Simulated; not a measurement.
# Ta3H8: a closer look at a trial structure

This session takes a relaxed cell of Ta3H8 and sets out to see whether it has a gap, which orbitals make up the states near it and how charge is shared, tighten the relaxation and compute its phonons.

Program: an electronic-structure code. Level of theory: DFT PBE, scalar-relativistic, plane waves, PAW. These are calculated values, not measurements.

**1. The structure to begin with**

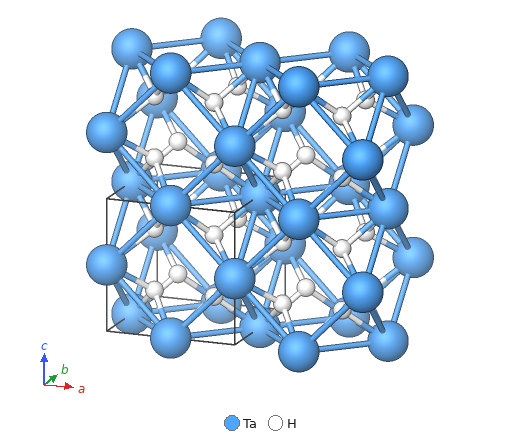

Start, viewed slightly off an axis; tantalum blue, hydrogen white. 2×1×2 cells are drawn. Atoms on the faces are drawn again on the opposite ones.

Coordinates:

```
Ta H
1.0
     4.39753    0.00000    0.00000
     0.00000    4.39753    0.00000
     0.00000    0.00000    4.39753
Ta H
3 8
Direct
  0.50000 0.00000 0.00000
  0.00000 0.50000 0.00000
  0.00000 0.00000 0.50000
  0.73282 0.73282 0.73282
  0.26718 0.26718 0.73282
  0.26718 0.73282 0.26718
  0.73282 0.26718 0.26718
  0.73282 0.73282 0.26718
  0.26718 0.26718 0.26718
  0.73282 0.26718 0.73282
  0.26718 0.73282 0.73282
```

It is the end of an earlier relaxation with the same method, from a generated guess; it is a trial structure. At a tolerance of 0.05 Å it has space group Pm-3m (No. 221); it has 7.73 Å³/atom, an uncorrected energy of -0.10 eV/atom over the elements.

**2. Electronic structure at the relaxed geometry**

File input.yaml:

```yaml
crystal:
  lattice:
    - [4.3975279878, 0.0, 0.0]
    - [0.0, 4.3975279878, 0.0]
    - [0.0, 0.0, 4.3975279878]
  atoms:
    - { symbol: Ta, position: [0.5, 0.0, 0.0] }
    - { symbol: Ta, position: [0.0, 0.5, 0.0] }
    - { symbol: Ta, position: [0.0, 0.0, 0.5] }
    - { symbol: H, position: [0.7328214342, 0.7328214342, 0.7328214342] }
    - { symbol: H, position: [0.2671785658, 0.2671785658, 0.7328214342] }
    - { symbol: H, position: [0.2671785658, 0.7328214342, 0.2671785658] }
    - { symbol: H, position: [0.7328214342, 0.2671785658, 0.2671785658] }
    - { symbol: H, position: [0.7328214342, 0.7328214342, 0.2671785658] }
    - { symbol: H, position: [0.2671785658, 0.2671785658, 0.2671785658] }
    - { symbol: H, position: [0.7328214342, 0.2671785658, 0.7328214342] }
    - { symbol: H, position: [0.2671785658, 0.7328214342, 0.7328214342] }
basis:
  ecutwfc: 420
kpoints:
  mp_grid: { grid: [8, 8, 8] }
  band_path:
    path:
      - [[0.0, 0.0, 0.0], [0.0, 0.5, 0.0], [0.5, 0.5, 0.0], [0.0, 0.0, 0.0], [0.5, 0.5, 0.5], [0.0, 0.5, 0.0]]
      - [[0.5, 0.5, 0.5], [0.5, 0.5, 0.0]]
    npoints: 10
hamiltonian:
  xc: pbe
scf:
  occupations: { method: gaussian, width: 0.1 }
  n_extra_bands: 27
output:
  forces: true
  stress: true
  eigenvalues: true
  populations: true
  dos: { projected: true, de: 0.02, nscf_kmesh: { grid: [10, 10, 10] } }
  bader: false
  write_density: true
  write_potential: true
  elf: true
  volumetric_format: npy
```

Command:

```sh
dft run input.yaml --threads 1 --pin off --max-ram 2048MiB --backend cpu --events-out ev --progress --plain --runs-dir out
```

The log of the run:

```text
Warning: RAYON_NUM_THREADS=1 ignored (pool sized by the plan → 1); use --threads N
scf.n_extra_bands = 27 over 24 filled bands (N_el = 47.0): the run solves 51 bands
Engine: dft, aarch64-unknown-linux-gnu
Pseudopotentials: kind: paw
Pseudopotential: Ta, paw, valence charge 13, recommended cutoff 420 eV (normal), Ta.paw
Pseudopotential: H, paw, valence charge 1, recommended cutoff 420 eV (normal), H.paw
Functional definition: PBE
  parameter kappa = 0.804
  parameter beta = 0.06672455060314922
  exchange = pbe_x(kappa = kappa, mu = beta*pi^2/3)
  correlation = pbe_c(beta = beta)
Crystal: 11 atoms, lattice volume = 85.041 Å³
Basis set: ecut = 420 eV, 1647 PW (Γ), exchange–correlation on 60×60×60 points (8 copies of the dense FFT grid, shifted against one another)
Bands: 51, of which v1, the nominal top of the filled ones, is band 24 counted from 1 (23 counted from 0)
Symmetry: 48 space group operations
Space group: Pm-3m (ITA 221), of the structure as read, at distance tolerance 4.4e-5 Å
k-points: 35 of 512
Non-local potential: Ta, projectors of the file, l = 0: 3, l = 1: 2, l = 2: 2, l = 3: 1
Non-local potential: H, projectors of the file, l = 0: 2, l = 1: 1
PAW form: soft (Blöchl's): semilocal exchange-correlation on the pseudo side does not see the compensation charge
PAW one-centre angular grid: Ta, 590 points (default); XC on 64 Gauss nodes
PAW one-centre angular grid: H, 110 points (default); XC on 64 Gauss nodes
Initial density: superposition of atomic densities (neutral atoms: chi_scale 0, normalization atom), corrected by the library's trained network
Initial wavefunctions: pseudopotential atomic-orbital guess
Functional: x = pbe(κ = 0.804, μ = 0.2195149727645171), c = pbe(β = 0.06672455060314922)
SCF iter   1: F=—  HF=-29924.881197 eV  |F-HF|=—  |Δ(HF+E_count)|=         —  Δρ=7.98e-3  dr2=3.08e-2  ethr=1.77e-3  ⟨swp⟩=5.2  Hψ=7695  notcnv=0  defer=324
preconditioner: auto → Kerker (q_TF=auto, 2.472 Å⁻¹)  [metal: Δε(μ)=0.036 eV  Ē_g=13.701 eV  σ=0.100 eV  W_gap=0.20  n_scr=18 (ndim 8)  ℏωp=19.3 eV  f_vac=0.005  D(μ)=4.38/eV (n_scr^D=32)]
SCF iter   2: F=—  HF=-29924.880719 eV  |F-HF|=—  |Δ(HF+E_count)|=   4.78e-4  Δρ=4.75e-3  dr2=1.24e-2  ethr=6.56e-5  ⟨swp⟩=1.0  Hψ=2065  notcnv=0  defer=407
SCF iter   3: F=—  HF=-29924.879759 eV  |F-HF|=—  |Δ(HF+E_count)|=   9.61e-4  Δρ=4.85e-4  dr2=1.99e-4  ethr=2.64e-5  ⟨swp⟩=2.1  Hψ=1432  notcnv=0  defer=407
SCF iter   4: F=—  HF=-29924.879784 eV  |F-HF|=—  |Δ(HF+E_count)|=   2.56e-5  Δρ=1.17e-4  dr2=1.34e-5  ethr=4.23e-7  ⟨swp⟩=2.1  Hψ=1499  notcnv=0  defer=407
SCF iter   5: F=—  HF=-29924.879849 eV  |F-HF|=—  |Δ(HF+E_count)|=   6.47e-5  Δρ=3.15e-5  dr2=9.58e-7  ethr=2.86e-8  ⟨swp⟩=2.0  Hψ=1412  notcnv=0  defer=407
SCF iter   6: F=-29924.879850 eV  HF=-29924.879850 eV  |F-HF|=5.44e-8  |Δ(HF+E_count)|=   1.34e-6  Δρ=7.11e-6  dr2=9.72e-8  ethr=2.13e-10  ⟨swp⟩=17.5  Hψ=13590  notcnv=0
SCF 1 converged in 6 iterations: F = -29924.879850 eV  dr2 = 9.72e-8
NSCF: frozen V_eff on 62 k-points
NSCF: frozen V_eff on 56 k-points
SCF converged after 6 iterations
Free energy (F): -29924.879850 eV
Harris-Foulkes:  -29924.879850 eV  (|F-HF|=5.44e-8)
Internal energy: -29924.858376 eV  (E = F + TS)
E sigma→0 (E₀):  -29924.869113 eV
Entropy (-TS):   -0.021475 eV (-1.952 meV/atom)
Fermi energy:    13.368316 eV
--- Per-component energies (eV) ---
  E_band       = -539.466315
  E_kinetic    = 1211.379255
  E_local      = -2495.828963  (includes V_loc(G=0)·N_el)
  E_nonlocal   = 53.995263
  E_hartree    = 872.470626
  E_xc         = -729.766468
  E_vxc        = -708.580160  (∫ρ·V_xc dr)
  E_paw        = -25194.530047  (= ΣΔE_a)
  E_vpaw       = -345.354545  (= ΣTr[D̂ρ^β])
  E_aug_tail   = -0.009917  (compensation charges beyond the density's cutoff)
  E_ewald      = -3642.568124
  E_smearing   = -0.021475  (= −TS)
  E_closure    = -0.000000  (closes the sum)
  Σ components = -29924.879850   (vs F -29924.879850, Δ=0.00e0)
--- Forces (eV/Å), atoms counted from 1 ---
  atom   1  Ta    -0.00000000    -0.00000000     0.00000000
  atom   2  Ta     0.00000000     0.00000000    -0.00000000
  atom   3  Ta     0.00000000     0.00000000     0.00000000
  atom   4  H      0.00036292     0.00036292     0.00036292
  atom   5  H     -0.00036292    -0.00036292     0.00036292
  atom   6  H     -0.00036292     0.00036292    -0.00036292
  atom   7  H      0.00036292    -0.00036292    -0.00036292
  atom   8  H      0.00036292     0.00036292    -0.00036292
  atom   9  H     -0.00036292    -0.00036292    -0.00036292
  atom  10  H      0.00036292    -0.00036292     0.00036292
  atom  11  H     -0.00036292     0.00036292     0.00036292
  max |Σ_I F_I| component: 4.34e-19 eV/Å
--- Stress (GPa, compression-positive) ---
       -0.028751      -0.000000       0.000000
        0.000000      -0.028751       0.000000
       -0.000000       0.000000      -0.028751
  P = ⅓ Tr σ = -0.0288 GPa (-0.288 kbar)
--- Band table (eV; the first three rows and the last of 35) ---
  k-point 0: bands = ["-55.4005", "-55.3459", "-55.3459", "-22.2169", "-22.2169", "-22.2169", "-21.8407", "-21.8407", "-21.8407", "-21.6952", "-21.6952", "-21.6952", "1.6888", "6.4202", "6.4202", "6.4202", "8.2647", "8.2647", "8.2647", "8.2751", "9.7109", "9.7109", "13.3143", "13.3143", "13.3143", "13.5126", "15.9210", "15.9210", "17.2526", "17.4233", "17.4233", "17.4233", "20.4579", "20.6822", "20.6822", "20.6822", "20.9572", "20.9572", "21.8395", "21.8395", "21.8395", "23.4217", "23.4217", "23.4217", "27.2252", "28.6208", "28.6208", "28.6208", "28.9318", "28.9318", "29.8085"]
  k-point 1: bands = ["-55.3987", "-55.3478", "-55.3459", "-22.2054", "-22.2054", "-22.1990", "-21.8454", "-21.8454", "-21.8418", "-21.7172", "-21.7029", "-21.7029", "1.8435", "6.4421", "6.4421", "6.5195", "7.4852", "8.2252", "8.2252", "8.5573", "9.8845", "10.2078", "11.9285", "13.4074", "13.4074", "15.0360", "15.5952", "15.9091", "16.8847", "17.1457", "17.1457", "17.4246", "19.2593", "20.6014", "20.8342", "20.8342", "20.9364", "21.6681", "21.6681", "22.0479", "22.3891", "23.2158", "24.0373", "24.0373", "26.1901", "28.6816", "28.7374", "28.7374", "29.5756", "29.7748", "30.1637"]
  k-point 2: bands = ["-55.3935", "-55.3529", "-55.3459", "-22.1745", "-22.1745", "-22.1472", "-21.8607", "-21.8607", "-21.8443", "-21.7787", "-21.7204", "-21.7204", "2.2960", "6.3437", "6.4962", "6.4962", "6.8077", "8.1354", "8.1354", "8.9331", "10.3847", "10.6341", "10.9826", "13.6105", "13.6105", "14.7166", "15.5854", "16.2049", "16.7128", "16.7128", "16.7362", "17.4279", "18.1857", "20.1948", "20.1948", "20.2371", "21.8258", "22.1494", "22.5740", "22.5740", "22.5922", "23.6755", "25.1860", "25.1860", "25.3233", "28.1896", "28.9440", "28.9440", "30.4341", "31.1964", "31.2408"]
  k-point 34: bands = ["-55.3639", "-55.3639", "-55.3639", "-22.4041", "-22.1250", "-22.1250", "-22.1250", "-21.7455", "-21.7455", "-21.6783", "-21.6783", "-21.6783", "4.5951", "5.0848", "5.0848", "5.0848", "8.1442", "8.1442", "8.1442", "8.8922", "12.1357", "12.1357", "12.1357", "13.4486", "13.4486", "13.4486", "14.4882", "14.4882", "17.0605", "17.0605", "17.0605", "18.4822", "19.1099", "19.1099", "19.1099", "19.4734", "20.1837", "20.1837", "20.1837", "25.1628", "25.1628", "25.1628", "26.0806", "26.0806", "26.0806", "26.8676", "26.8676", "27.8747", "28.7958", "28.7958", "28.7958"]
--- Löwdin populations: 11 sites ---
  site symbol       q [e]
     0     Ta     12.5600
     1     Ta     12.5600
     2     Ta     12.5600
     3      H      1.1361
     4      H      1.1361
     5      H      1.1361
     6      H      1.1361
     7      H      1.1361
     8      H      1.1361
     9      H      1.1361
    10      H      1.1361
  spilling = 0.004916 (of n_electrons = 47.000000)
```

Run time: 29 s. Hardware: 1 thread of Arm Neoverse V1, shared host; peak memory 0.41 GiB.

Per atom:

```
atom  Löwdin electrons
 Ta1             12.56
 Ta2             12.56
 Ta3             12.56
  H4              1.14
  H5              1.14
  H6              1.14
  H7              1.14
  H8              1.14
  H9              1.14
 H10              1.14
 H11              1.14
```

The Löwdin counts miss 0.23 of the 47 electrons, which the atomic orbitals do not span, so they are no charges.

From bands.tsv, the levels nearest the Fermi level at the path's corners, in eV from the Fermi level:

| point | band 21 | band 22 | band 23 | band 24 | band 25 | band 26 | band 27 | band 28 |
| --- | --- | --- | --- | --- | --- | --- | --- | --- |
| Γ | -3.66 | -3.66 | -0.05 | -0.05 | -0.05 | 0.14 | 2.55 | 2.55 |
| X | -3.74 | -1.76 | -1.25 | -0.34 | 0.43 | 0.44 | 0.44 | 2.75 |
| M | -2.05 | -2.05 | -1.20 | 0.31 | 0.31 | 0.36 | 1.03 | 1.07 |
| Γ | -3.66 | -3.66 | -0.05 | -0.05 | -0.05 | 0.14 | 2.55 | 2.55 |
| R | -1.23 | -1.23 | -1.23 | 0.08 | 0.08 | 0.08 | 1.12 | 1.12 |
| X | -3.74 | -1.76 | -1.25 | -0.34 | 0.43 | 0.44 | 0.44 | 2.75 |
| R | -1.23 | -1.23 | -1.23 | 0.08 | 0.08 | 0.08 | 1.12 | 1.12 |
| M | -2.05 | -2.05 | -1.20 | 0.31 | 0.31 | 0.36 | 1.03 | 1.07 |

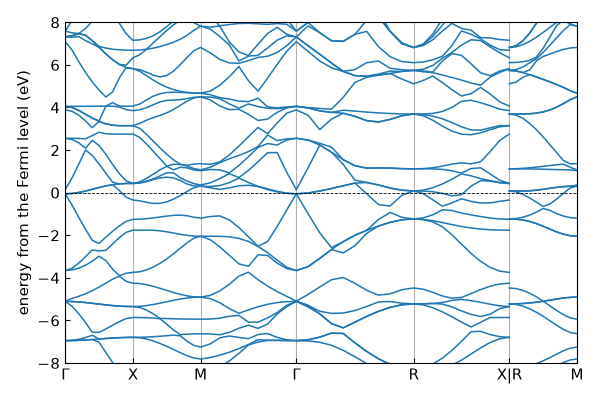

Bands along the path. Deeper bands lie below the window drawn.

Counts of states by energy window (eV from the Fermi level), total and by projection:

| from | to | total | Ta 6s | Ta 5d | H 1s |
| --- | --- | --- | --- | --- | --- |
| -8 | -7 | 2.41 | 0.22 | 0.93 | 1.19 |
| -7 | -6 | 3.70 | 0.15 | 1.66 | 1.80 |
| -6 | -5 | 4.31 | 0.07 | 1.66 | 2.43 |
| -5 | -4 | 1.85 | 0.01 | 0.87 | 0.91 |
| -4 | -3 | 1.08 | 0.02 | 0.84 | 0.21 |
| -3 | -2 | 1.92 | 0.03 | 1.65 | 0.20 |
| -2 | -1 | 2.92 | 0.01 | 2.69 | 0.15 |
| -1 | 0 | 1.27 | 0.01 | 1.20 | 0.04 |
| 0 | 1 | 4.77 | 0.08 | 4.47 | 0.14 |
| 1 | 2 | 3.86 | 0.06 | 3.49 | 0.15 |
| 2 | 3 | 1.82 | 0.01 | 1.57 | 0.17 |
| 3 | 4 | 3.01 | 0.10 | 2.31 | 0.43 |
| 4 | 5 | 3.55 | 0.48 | 1.89 | 0.77 |
| 5 | 6 | 3.02 | 0.61 | 1.13 | 0.78 |

Below -8 eV lie 28 or so more states.

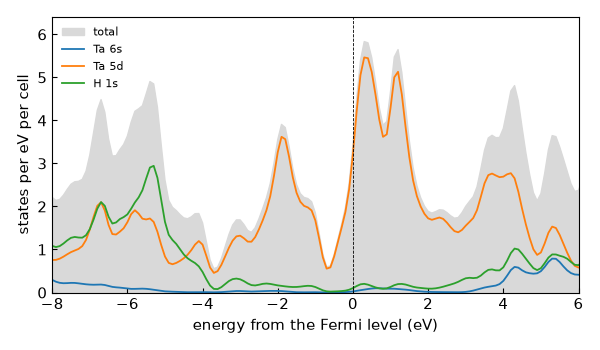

Total and projected density of states, smoothed over about 0.40 eV.

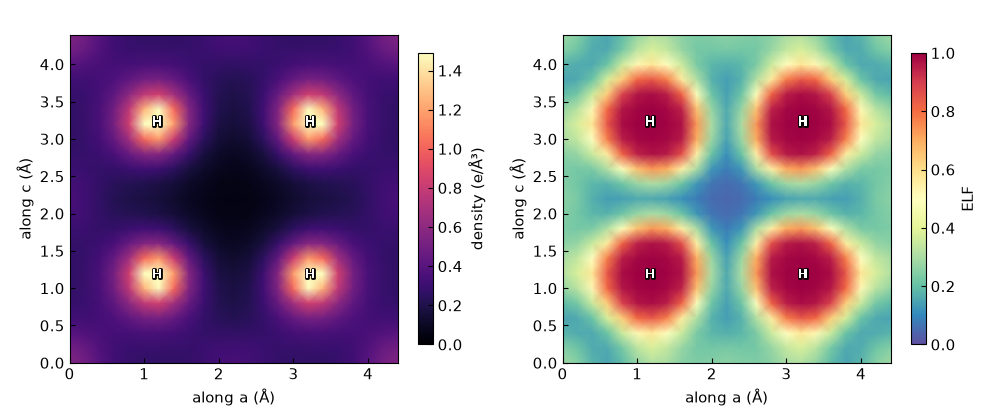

Density (left) and ELF (right) in a lattice plane of the grid's cell (edges 4.40 and 4.40 Å, at 0.267 of the third edge), which holds H. Only atoms in the plane are labelled; the density scale stops at 1.49 e/Å³. Both are smooth fields of the valence electrons: close to the nuclei they are not physical.

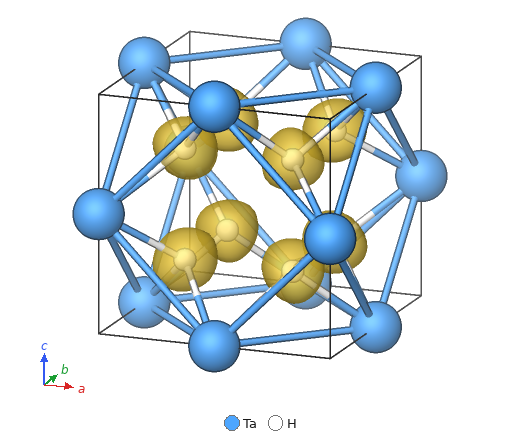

Surface of ELF = 0.85, drawn in one cell.

Maxima of ELF outside the ion cores: 1.00 at H.

**3. Variant: symmetry.detect false**

Edit input.yaml of step 2 so:

```diff
@@ -17,2 +17,3 @@
     - { symbol: H, position: [0.2671785658, 0.7328214342, 0.7328214342] }
+  symmetry: { detect: false }
 basis:
@@ -21,7 +22,2 @@
   mp_grid: { grid: [8, 8, 8] }
-  band_path:
-    path:
-      - [[0.0, 0.0, 0.0], [0.0, 0.5, 0.0], [0.5, 0.5, 0.0], [0.0, 0.0, 0.0], [0.5, 0.5, 0.5], [0.0, 0.5, 0.0]]
-      - [[0.5, 0.5, 0.5], [0.5, 0.5, 0.0]]
-    npoints: 10
 hamiltonian:
@@ -30,13 +26,5 @@
   occupations: { method: gaussian, width: 0.1 }
-  n_extra_bands: 27
 output:
   forces: true
+  eigenvalues: true
   stress: true
-  eigenvalues: true
-  populations: true
-  dos: { projected: true, de: 0.02, nscf_kmesh: { grid: [10, 10, 10] } }
-  bader: false
-  write_density: true
-  write_potential: true
-  elf: true
-  volumetric_format: npy
```

Command:

```sh
dft run input.yaml --threads 1 --pin off --max-ram 2048MiB --backend cpu --events-out ev --progress --plain --runs-dir out
```

The log of the run, shortened:

```text
Warning: RAYON_NUM_THREADS=1 ignored (pool sized by the plan → 1); use --threads N
[...]
[... 4 set-up lines as earlier in the session ...]
[...]
Crystal: 11 atoms, lattice volume = 85.041 Å³
[...]
  atom   5  H     -0.00032553    -0.00032542     0.00032499
  atom   6  H     -0.00032548     0.00032545    -0.00032502
  atom   7  H      0.00032544    -0.00032548    -0.00032505
  atom   8  H      0.00032553     0.00032544    -0.00032498
[...]
--- Stress (GPa, compression-positive) ---
       -0.028822      -0.000000       0.000000
       -0.000000      -0.028822      -0.000001
        0.000000      -0.000001      -0.028823
  P = ⅓ Tr σ = -0.0288 GPa (-0.288 kbar)
--- Band table (eV; the first three rows and the last of 260) ---
[...]
```

Wall time 74 s (1 thread of Arm Neoverse V1, shared host); peak memory 0.75 GiB.

```
    run     ending  energy change  pressure (GPa)  gap (eV)  force (eV/Å)  cycles  time
 step 2  converged              0             0.0      0.00          0.00       6  29 s
variant  converged   0.0 meV/atom             0.0      0.00          0.00       7  74 s
```

The changed use of symmetry doesn't alter the result here (within 0.5 meV/atom).

(Part 1 of 3 ends here.)
